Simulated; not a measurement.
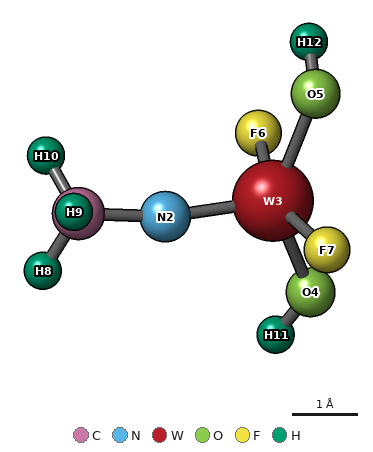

CH₅F₂NO₂W, before the relaxation. The picture is a ball-and-stick view, seen at a tilt.

The start comes from PBE-D4/def2-SVP.

Theory: RKS PBE0-D4/def2-TZVP.

Input file:
```yaml
crystal:
  periodic: [false, false, false]
  atoms:
    - {symbol: C, position_ang: [0.465959, -0.790013, 1.895666]}
    - {symbol: N, position_ang: [0.172032, -0.426517, 0.556283]}
    - {symbol: W, position_ang: [-0.068387, 0.320712, -0.995629]}
    - {symbol: O, position_ang: [-1.043474, -0.885446, -2.103627]}
    - {symbol: O, position_ang: [0.588850, 2.134451, -1.044621]}
    - {symbol: F, position_ang: [-1.730224, 1.208744, -0.618395]}
    - {symbol: F, position_ang: [1.552752, -0.102231, -1.878180]}
    - {symbol: H, position_ang: [0.112087, -1.821237, 2.113008]}
    - {symbol: H, position_ang: [1.561662, -0.756534, 2.083456]}
    - {symbol: H, position_ang: [-0.027382, -0.097723, 2.613048]}
    - {symbol: H, position_ang: [-1.510476, -1.696493, -1.835641]}
    - {symbol: H, position_ang: [0.003602, 2.857188, -0.751268]}
basis:
  gaussian: {orbitals: def2-TZVP}
hamiltonian: {xc: pbe0, dispersion: d4}
relax: {f_tol: 0.005, max_steps: 150}
```

Launched with:
```bash
dft run in.yaml --threads 4 --pin off --events-out ev --progress --plain --max-ram 11315MiB
```

> Predict the outcome.

The atom that moves furthest after the best rigid fit is H10 (0.43 Å). By element the largest moves are H 0.43 Å, O 0.09 Å, F 0.08 Å, N 0.03 Å, W 0.03 Å, C 0.01 Å. Among the contacts that change: N2–W3 1.739 → 1.715 Å, W3–F7 1.894 → 1.871 Å, W3–O4 1.906 → 1.885 Å, W3–O5 1.930 → 1.908 Å. Among the angles between lasting bonds that change: C1–N2–W3 168.9° → 171.2°. After 22 accepted moves (28 points after the start) the energy has fallen by 0.079 eV. The largest force component goes from 1 to 0.0038 eV/Å. The line search rejected the trial steps at points 4, 15, 18, 19, 22, 23 of the run, counted from 0. The forces were under the threshold at step 16 (counted from 0), but the run went on from there. Cost: 3 min on 4 threads of Arm Neoverse V1 (shared host).

The structure at the end:

```xyz
12

C     0.4616   -0.7896    1.8915
N     0.1947   -0.4032    0.5574
W    -0.0480    0.3053   -0.9853
O    -1.0619   -0.8717   -2.0523
O     0.6460    2.0801   -1.0875
F    -1.6731    1.2237   -0.6009
F     1.5142   -0.1723   -1.8981
H     0.4865   -1.8800    1.9747
H     1.4258   -0.3923    2.2213
H    -0.3193   -0.4074    2.5564
H    -1.6540   -1.5631   -1.7524
H     0.1047    2.8154   -0.7908
```

The end point in the same view:

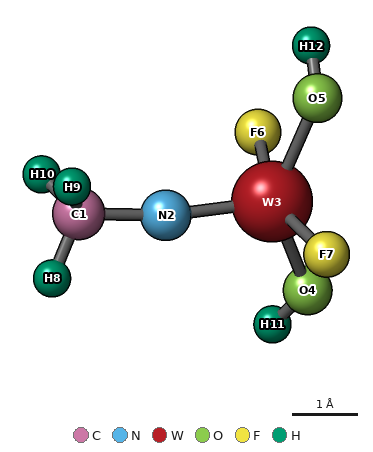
